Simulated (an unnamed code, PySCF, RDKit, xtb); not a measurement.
# C3H11FGaN: ranking a sample of isomers, part 3 of 4

A sample of isomers of C3H11FGaN is drawn. Aim: find which of them has the lowest free energy at 298.15 K, then its properties. The sample is small against all isomers, and the most stable one of this formula need not be in it.

xtb, the unnamed code and PySCF; isolated molecules. Earlier steps stand in the parts before.

**6. After refinement**

| label | spin | r2SCAN-D4/def2-SVP (kcal/mol) | r2SCAN-D4/def2-SVP, relaxed (kcal/mol) | time |
| --- | --- | --- | --- | --- |
| c673d | singlet | 0.0 | 0.0 | 2.4 min |
| c729a | singlet | 1.8 | 0.8 | 65 s |
| c233a | singlet | 15.0 | 16.0 | 16 s |

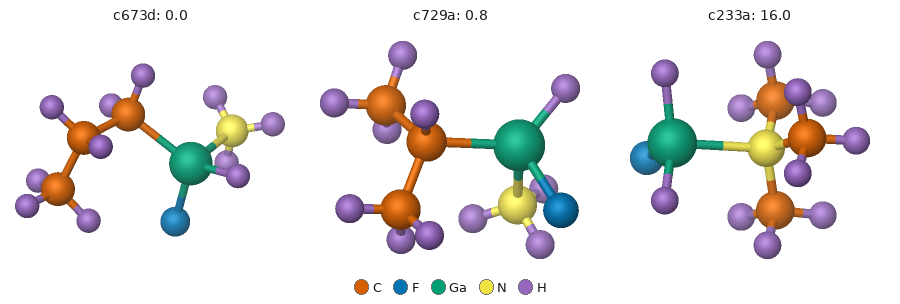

The relaxed structures, with energies at r2SCAN-D4/def2-SVP in kcal/mol.

**7. Vibrations and thermal terms**

The lowest few in one piece go on as finalists. In this search the thermal terms come from GFN2-xTB at its own nearest minimum. The first, c673d:

Contents of start.xyz:

```xyz
17
c673d
C      2.172871    -0.083182    -1.549148
C      1.188779     0.347632    -0.464637
C      0.348735    -0.817393     0.077057
F      0.106660    -2.619034    -2.503386
Ga    -0.816513    -1.661432    -1.280644
N     -1.371315    -3.522485    -0.395158
H      2.740185     0.772420    -1.949053
H      2.900248    -0.810713    -1.150693
H      1.658880    -0.582126    -2.387827
H      0.519629     1.131457    -0.866968
H      1.746661     0.833355     0.359055
H      1.020760    -1.598186     0.484714
H     -0.278158    -0.476600     0.922150
H     -2.169276    -1.120486    -1.868945
H     -0.984702    -3.703253     0.532380
H     -0.908478    -4.149309    -1.060904
H     -2.366146    -3.750113    -0.379127
```

Started as:

```sh
xtb start.xyz --gfn 2 --ohess tight
```

Standard output (excerpt; [...] marks lines left out):

```text
[...]
         ::                     SUMMARY                     ::
         :::::::::::::::::::::::::::::::::::::::::::::::::::::
         :: total energy             -20.947022240330 Eh    ::
         :: gradient norm              0.000291486572 Eh/a0 ::
         :: HOMO-LUMO gap              6.088036835097 eV    ::
         ::.................................................::
         :: SCC energy               -21.153839047400 Eh    ::
         :: -> isotropic ES            0.051914852508 Eh    ::
         :: -> anisotropic ES          0.005711437920 Eh    ::
         :: -> anisotropic XC          0.008826182961 Eh    ::
         :: -> dispersion             -0.009435772817 Eh    ::
         :: repulsion energy           0.206816807070 Eh    ::
         :: add. restraining           0.000000000000 Eh    ::
         :: total charge               0.000000000000 e     ::
         :::::::::::::::::::::::::::::::::::::::::::::::::::::
[...]
          | TOTAL ENERGY              -20.947022240331 Eh   |
          | TOTAL ENTHALPY            -20.800909956483 Eh   |
          | TOTAL FREE ENERGY         -20.850172650058 Eh   |
          | GRADIENT NORM               0.000291499717 Eh/α |
[...]
```

**8. Thermal terms of the finalists**

As xtb prints them, at 298.15 K, with its own treatment of low modes:

| label | SMILES | spin | lowest mode (cm⁻¹) | zero-point (kcal/mol) | G − E (kcal/mol) |
| --- | --- | --- | --- | --- | --- |
| c673d | CC[CH2][Ga@H-]([NH3+])[F] | singlet | 28 | 84.0 | 60.8 |
| c729a | C[CH](C)[Ga@H-]([NH3+])[F] | singlet | 29 | 83.9 | 60.8 |
| c233a | C[N+](C)(C)[GaH2-][F] | singlet | 54 | 83.5 | 61.7 |

**9. Last filter: a higher level**

Each finalist gets a single point at CCSD(T)/def2-SVP + MP2/def2-TZVPP - MP2/def2-SVP.

c673d, CCSD(T)/def2-SVP:

Contents of input.yaml:

```yaml
crystal:
  periodic: [false, false, false]
  atoms:
    - {symbol: C, position_ang: [2.172871, -0.083182, -1.549148]}
    - {symbol: C, position_ang: [1.188779, 0.347632, -0.464637]}
    - {symbol: C, position_ang: [0.348735, -0.817393, 0.077057]}
    - {symbol: F, position_ang: [0.106660, -2.619034, -2.503386]}
    - {symbol: Ga, position_ang: [-0.816513, -1.661432, -1.280644]}
    - {symbol: N, position_ang: [-1.371315, -3.522485, -0.395158]}
    - {symbol: H, position_ang: [2.740185, 0.772420, -1.949053]}
    - {symbol: H, position_ang: [2.900248, -0.810713, -1.150693]}
    - {symbol: H, position_ang: [1.658880, -0.582126, -2.387827]}
    - {symbol: H, position_ang: [0.519629, 1.131457, -0.866968]}
    - {symbol: H, position_ang: [1.746661, 0.833355, 0.359055]}
    - {symbol: H, position_ang: [1.020760, -1.598186, 0.484714]}
    - {symbol: H, position_ang: [-0.278158, -0.476600, 0.922150]}
    - {symbol: H, position_ang: [-2.169276, -1.120486, -1.868945]}
    - {symbol: H, position_ang: [-0.984702, -3.703253, 0.532380]}
    - {symbol: H, position_ang: [-0.908478, -4.149309, -1.060904]}
    - {symbol: H, position_ang: [-2.366146, -3.750113, -0.379127]}
basis:
  gaussian:
    orbitals: def2-SVP
correlation:
  method: ccsd_t
  frozen_orbitals: {C: 1, "N": 1, F: 1, H: 0, Ga: 9}
```

Started as:

```sh
dft run input.yaml --threads 4 --pin off --max-ram 7830MiB --events-out events.jsonl --progress --plain --runs-dir runs
```

Standard output (excerpt; [...] marks lines left out):

```text
Warning: RAYON_NUM_THREADS=4 ignored (pool sized by the plan → 4); use --threads N
Functional definition: HF
  name "HF"
[...]
1605 factors; integrals over basis functions are off by at most 1.1e-3 eV
[...]
mean field -59776.92570554 eV, -2196.7615014230 hartree, gradient 2.9e-6 eV, S^2 0.000000; 0 other end points of the search recorded, 0 dependent functions left out
14 core orbitals not correlated: weight in the atoms' cores, before any rotation towards them, 1.000 or more for the frozen orbitals, at most 0.000 for the correlated occupied ones
reference -59776.92570554 eV, -2196.7615014230 hartree; 24, 24 occupied and 119, 119 virtual orbitals, 1605 factors
second order -28.06902607 eV of doubles, -0.00000000 eV of singles
cycle   1  -28.61341564 eV  change   -5.4e-1 eV  update   1.2e-1
[...]
cycle   8  -29.52960613 eV  change    3.4e-5 eV  update   5.6e-5
perturbative correction -0.78336233 eV, -0.0287880345 hartree
Total energy: -59807.23867400 eV, -2197.8754824670 hartree
```

It took 49 s on 4 threads of Arm Neoverse V2, shared host; peak memory 1.7 GiB.

**10. c673d at MP2/def2-TZVPP**

Edit input.yaml of step 9 so:

```diff
@@ -21,6 +21,4 @@
 basis:
-  gaussian:
-    orbitals: def2-SVP
-correlation:
-  method: ccsd_t
-  frozen_orbitals: {C: 1, "N": 1, F: 1, H: 0, Ga: 9}
+  gaussian: {orbitals: def2-TZVPP}
+magnetization: {spin_polarized: false, initial_magnetization: 0}
+correlation: {method: mp2, frozen_orbitals: {C: 1, "N": 1, F: 1, H: 0, Ga: 9}}
```

Started as:

```sh
dft run input.yaml --threads 4 --pin off --max-ram 7830MiB --events-out events.jsonl --progress --plain --runs-dir runs
```

Standard output (excerpt; [...] marks lines left out):

```text
Warning: RAYON_NUM_THREADS=4 ignored (pool sized by the plan → 4); use --threads N
Functional definition: HF
  name "HF"
[...]
2109 factors; integrals over basis functions are off by at most 1.0e-3 eV
[...]
mean field -59792.38789984 eV, -2197.3297265828 hartree, gradient 9.3e-6 eV, S^2 0.000000; 0 other end points of the search recorded, 0 dependent functions left out
14 core orbitals not correlated: weight in the atoms' cores, before any rotation towards them, 1.000 or more for the frozen orbitals, at most 0.000 for the correlated occupied ones
reference -59792.38789984 eV, -2197.3297265828 hartree; 24, 24 occupied and 319, 319 virtual orbitals, 2109 factors
second order -34.19107677 eV of doubles, -0.00000000 eV of singles
Total energy: -59826.57897660 eV, -2198.5862254785 hartree
```

It took 8.7 s on 4 threads of Arm Neoverse V2, shared host; peak memory 1.3 GiB.

**11. c729a at CCSD(T)/def2-SVP**

Contents of input.yaml:

```yaml
crystal:
  periodic: [false, false, false]
  atoms:
    - {symbol: C, position_ang: [-1.010048, 2.084760, -1.099332]}
    - {symbol: C, position_ang: [0.073714, 1.038905, -1.370230]}
    - {symbol: C, position_ang: [-0.224676, 0.222554, -2.629868]}
    - {symbol: F, position_ang: [0.071604, 0.788629, 1.758484]}
    - {symbol: Ga, position_ang: [0.333740, -0.119036, 0.222444]}
    - {symbol: "N", position_ang: [-1.605841, -0.965403, 0.505870]}
    - {symbol: H, position_ang: [-0.789671, 2.682001, -0.200634]}
    - {symbol: H, position_ang: [-1.999880, 1.615974, -0.938446]}
    - {symbol: H, position_ang: [-1.134359, 2.780835, -1.950456]}
    - {symbol: H, position_ang: [1.032770, 1.569997, -1.523746]}
    - {symbol: H, position_ang: [-1.158956, -0.362215, -2.528664]}
    - {symbol: H, position_ang: [0.579365, -0.494750, -2.864708]}
    - {symbol: H, position_ang: [-0.359339, 0.868301, -3.518370]}
    - {symbol: H, position_ang: [1.297505, -1.346547, 0.400970]}
    - {symbol: H, position_ang: [-2.308464, -0.735687, -0.198577]}
    - {symbol: H, position_ang: [-1.853810, -0.483919, 1.375729]}
    - {symbol: H, position_ang: [-1.638608, -1.970869, 0.677177]}
basis:
  gaussian: {orbitals: def2-SVP}
magnetization: {spin_polarized: false, initial_magnetization: 0}
correlation: {method: ccsd_t, frozen_orbitals: {C: 1, "N": 1, F: 1, H: 0, Ga: 9}}
```

Started as:

```sh
dft run input.yaml --threads 4 --pin off --max-ram 7830MiB --events-out events.jsonl --progress --plain --runs-dir runs
```

Standard output (excerpt; [...] marks lines left out):

```text
Warning: RAYON_NUM_THREADS=4 ignored (pool sized by the plan → 4); use --threads N
Functional definition: HF
  name "HF"
[...]
1603 factors; integrals over basis functions are off by at most 1.4e-3 eV
[...]
mean field -59776.84075288 eV, -2196.7583794705 hartree, gradient 9.0e-7 eV, S^2 0.000000; 0 other end points of the search recorded, 0 dependent functions left out
14 core orbitals not correlated: weight in the atoms' cores, before any rotation towards them, 1.000 or more for the frozen orbitals, at most 0.000 for the correlated occupied ones
reference -59776.84075288 eV, -2196.7583794705 hartree; 24, 24 occupied and 119, 119 virtual orbitals, 1603 factors
second order -28.12665854 eV of doubles, -0.00000000 eV of singles
cycle   1  -28.65210573 eV  change   -5.3e-1 eV  update   1.2e-1
[...]
cycle   8  -29.57415739 eV  change    3.7e-5 eV  update   5.6e-5
perturbative correction -0.79098774 eV, -0.0290682633 hartree
Total energy: -59807.20589802 eV, -2197.8742779720 hartree
```

Wall time 48 s (4 threads of Arm Neoverse V2, shared host); peak memory 1.7 GiB.

**12. Putting it together**

Energies in kcal/mol from c673d; G adds the thermal terms to the CCSD(T)/def2-SVP + MP2/def2-TZVPP - MP2/def2-SVP energy. The columns left of the relaxed level are at the tight-binding geometries.

| label | SMILES | spin | GFN2-xTB | HF/STO-3G | r2SCAN-D4/def2-SVP | r2SCAN-D4/def2-SVP, relaxed | HF/def2-SVP | MP2/def2-SVP | CCSD(T)/def2-SVP + MP2/def2-TZVPP - MP2/def2-SVP | G | share at equilibrium | T1 |
| --- | --- | --- | --- | --- | --- | --- | --- | --- | --- | --- | --- | --- |
| c673d | CC[CH2][Ga@H-]([NH3+])[F] | singlet | 0.0 | 0.0 | 0.0 | 0.0 | 0.0 | 0.0 | 0.0 | 0.0 | 76.0 % | 0.010 |
| c729a | C[CH](C)[Ga@H-]([NH3+])[F] | singlet | 3.4 | 3.7 | 1.8 | 0.8 | 2.0 | 0.6 | 0.6 | 0.7 | 24.0 % | 0.010 |
| c233a | C[N+](C)(C)[GaH2-][F] | singlet | -17.1 | -0.1 | 15.0 | 16.0 | 15.9 | 16.8 | 17.0 | 17.9 | < 0.1 % | 0.011 |

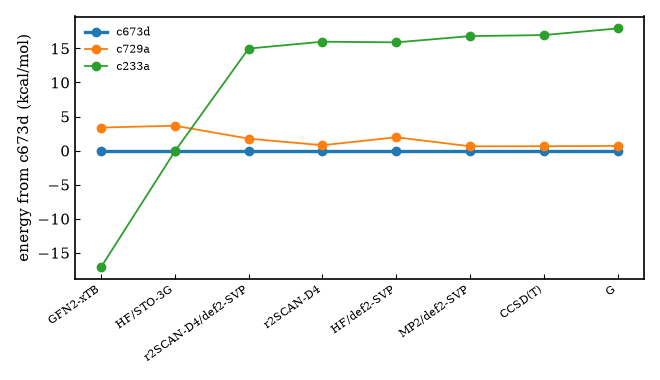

The finalists at each level, measured from c673d.

Lowest found: c673d, `CC[CH2][Ga@H-]([NH3+])[F]`, a singlet. Bond lengths: C1–C2 1.526 Å, C2–C3 1.535 Å, C3–Ga5 1.978 Å, F4–Ga5 1.807 Å, Ga5–N6 2.134 Å, C1–H7 1.102 Å, C1–H8 1.103 Å, C1–H9 1.103 Å, C2–H10 1.106 Å, C2–H11 1.107 Å, C3–H12 1.108 Å, C3–H13 1.106 Å, Ga5–H14 1.571 Å, N6–H15 1.021 Å, N6–H16 1.025 Å, N6–H17 1.021 Å. Some angles: C1–C2–C3 112.9°, C2–C3–Ga5 113.8°, C3–Ga5–F4 112.9°, C3–Ga5–N6 103.9°, F4–Ga5–N6 87.2°, C1–C2–H10 109.4°, C1–C2–H11 109.1°, C3–C2–H10 109.6°, C3–C2–H11 110.3°, C2–C1–H7 111.8°.

```xyz
17

C     2.1729   -0.0832   -1.5491
C     1.1888    0.3476   -0.4646
C     0.3487   -0.8174    0.0771
F     0.1067   -2.6190   -2.5034
Ga   -0.8165   -1.6614   -1.2806
N    -1.3713   -3.5225   -0.3952
H     2.7402    0.7724   -1.9491
H     2.9002   -0.8107   -1.1507
H     1.6589   -0.5821   -2.3878
H     0.5196    1.1315   -0.8670
H     1.7467    0.8334    0.3591
H     1.0208   -1.5982    0.4847
H    -0.2782   -0.4766    0.9222
H    -2.1693   -1.1205   -1.8689
H    -0.9847   -3.7033    0.5324
H    -0.9085   -4.1493   -1.0609
H    -2.3661   -3.7501   -0.3791
```

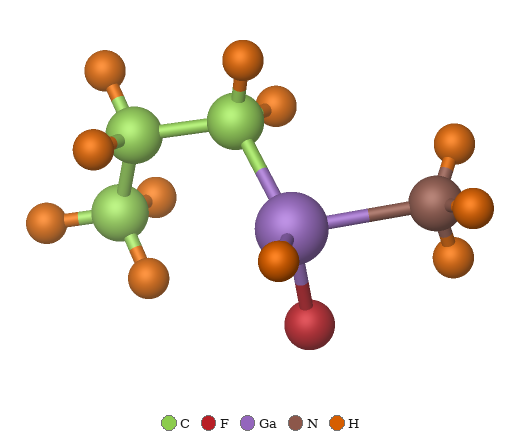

The lowest structure found, seen from a chosen angle (carbon green, fluorine red, gallium purple, nitrogen brown, hydrogen orange).

**13. Density, orbitals and dipole (PBE0/def2-SVPD)**

Contents of input.yaml:

```yaml
crystal:
  periodic: [false, false, false]
  atoms:
    - {symbol: C, position_ang: [2.172871, -0.083182, -1.549148]}
    - {symbol: C, position_ang: [1.188779, 0.347632, -0.464637]}
    - {symbol: C, position_ang: [0.348735, -0.817393, 0.077057]}
    - {symbol: F, position_ang: [0.106660, -2.619034, -2.503386]}
    - {symbol: Ga, position_ang: [-0.816513, -1.661432, -1.280644]}
    - {symbol: "N", position_ang: [-1.371315, -3.522485, -0.395158]}
    - {symbol: H, position_ang: [2.740185, 0.772420, -1.949053]}
    - {symbol: H, position_ang: [2.900248, -0.810713, -1.150693]}
    - {symbol: H, position_ang: [1.658880, -0.582126, -2.387827]}
    - {symbol: H, position_ang: [0.519629, 1.131457, -0.866968]}
    - {symbol: H, position_ang: [1.746661, 0.833355, 0.359055]}
    - {symbol: H, position_ang: [1.020760, -1.598186, 0.484714]}
    - {symbol: H, position_ang: [-0.278158, -0.476600, 0.922150]}
    - {symbol: H, position_ang: [-2.169276, -1.120486, -1.868945]}
    - {symbol: H, position_ang: [-0.984702, -3.703253, 0.532380]}
    - {symbol: H, position_ang: [-0.908478, -4.149309, -1.060904]}
    - {symbol: H, position_ang: [-2.366146, -3.750113, -0.379127]}
basis:
  gaussian: {orbitals: def2-SVPD}
total_charge: 0
hamiltonian: {xc: pbe0}
output: {forces: true, orbitals: {seedname: orbitals}}
```

Started as:

```sh
dft run input.yaml --threads 4 --pin off --max-ram 7830MiB --events-out events.jsonl --progress --plain --runs-dir runs
```

Standard output (excerpt; [...] marks lines left out):

```text
Warning: RAYON_NUM_THREADS=4 ignored (pool sized by the plan → 4); use --threads N
Functional definition: PBE0
  name "PBE0"
[...]
2021 factors; their error is unknown
[...]
mean field -59850.67133728 eV, -2199.4716034031 hartree, gradient 3.3e-5 eV, S^2 0.000000; 0 other end points of the search recorded, 0 dependent functions left out
[...]
reference -59850.67138311 eV, -2199.4716050871 hartree; 38, 38 occupied and 191, 191 virtual orbitals, 2021 factors
[...]
Atom 12 at    -0.278158    -0.476600     0.922150 Å, force     0.054418    -0.018730    -0.070377 eV/Å
Atom 13 at    -2.169276    -1.120486    -1.868945 Å, force    -0.015245     0.016122    -0.010090 eV/Å
Atom 14 at    -0.984702    -3.703253     0.532380 Å, force    -0.061055     0.047165    -0.148067 eV/Å
Atom 15 at    -0.908478    -4.149309    -1.060904 Å, force    -0.067911     0.087004     0.102234 eV/Å
Atom 16 at    -2.366146    -3.750113    -0.379127 Å, force     0.151301     0.062450    -0.005692 eV/Å
Dipole moment:    -0.451219    -0.585701     0.797807 e Å
```

Run time: 6.9 s. Hardware: 4 threads of Arm Neoverse V2, shared host; peak memory 0.87 GiB.

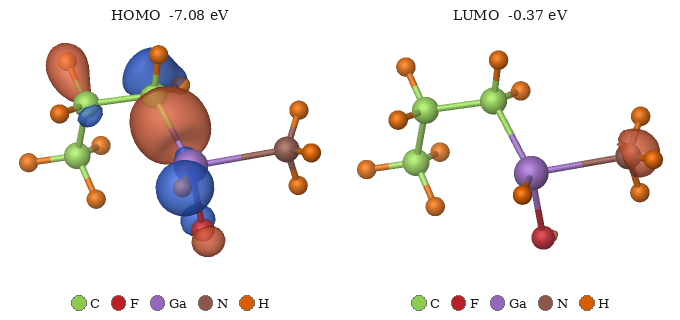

Frontier orbitals of this run, surfaces at ±0.2 Å^-3/2.

[end of part 3 of 4]
